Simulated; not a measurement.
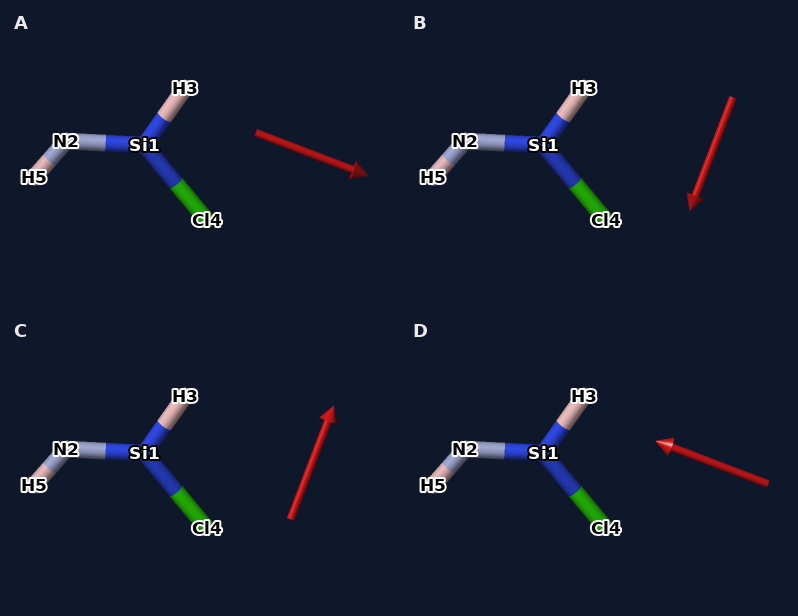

The same molecule four times, each with an arrow. Computed geometry: PBE0-D4/def2-TZVP optimisation. Level of theory: RKS PBE0-D4/def2-TZVP.

Which arrow points along the dipole moment, from the negative to the positive end?

A. The dipole moment is 1.49 D; it points from the side of H5 to the side of Cl4 (the outermost atoms at the two ends).

Time and hardware: the PBE0-D4/def2-TZVP vibrational analysis behind this (5 atoms in its input) took 22 s of wall time on 4 threads of Arm Neoverse V1. The host was shared, and the program was a development build.
